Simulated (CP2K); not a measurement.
# Bridging oxygens in 67SiO₂–33Al₂O₃ (mol %) glass

A 67SiO₂–33Al₂O₃ (mol %) glass at 2.61 g/cm³. The cell comes from a melt at 4000 K, run with the pair potential of Pedone and co-workers (2006) and cooled to 300 K at 60 K/ps. After that cell and atoms were relaxed with PBE in CP2K.

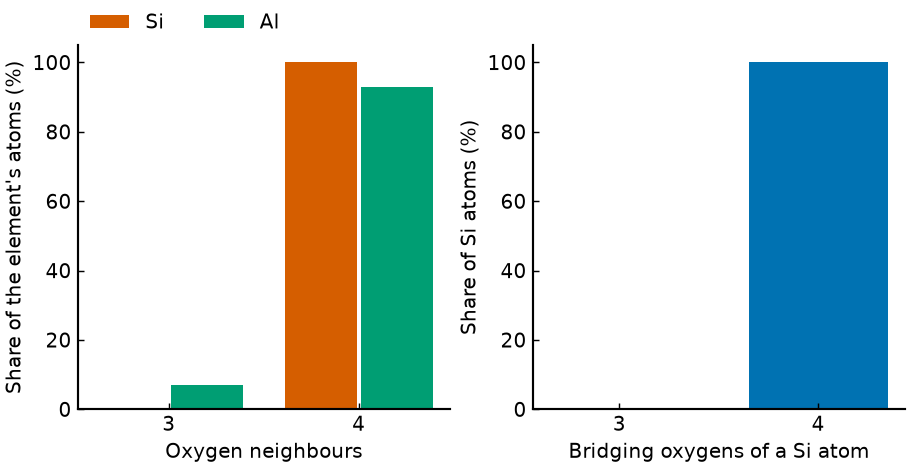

All 14 Si atoms have four oxygen neighbours. Of the 14 Al atoms 13 have four oxygen neighbours and 1 has three. An oxygen bridges where it is bound to two or more Si or Al atoms: all 49 oxygens do. On average a Si atom has 4.00 bridging oxygens. Of the 73 pairs of neighbouring units (each a Si or Al atom with its oxygens), 71 share a corner and 2 an edge.

Values given without a source come from calculations.

Run time: 20 min on 2 MPI ranks of Intel Xeon 6975P-C (Granite Rapids), shared host (CP2K, relaxation, PBE, Al2Si2O7, 77 atoms, k-mesh 1×1×1, basis DZVP-MOLOPT-SR-GTH).
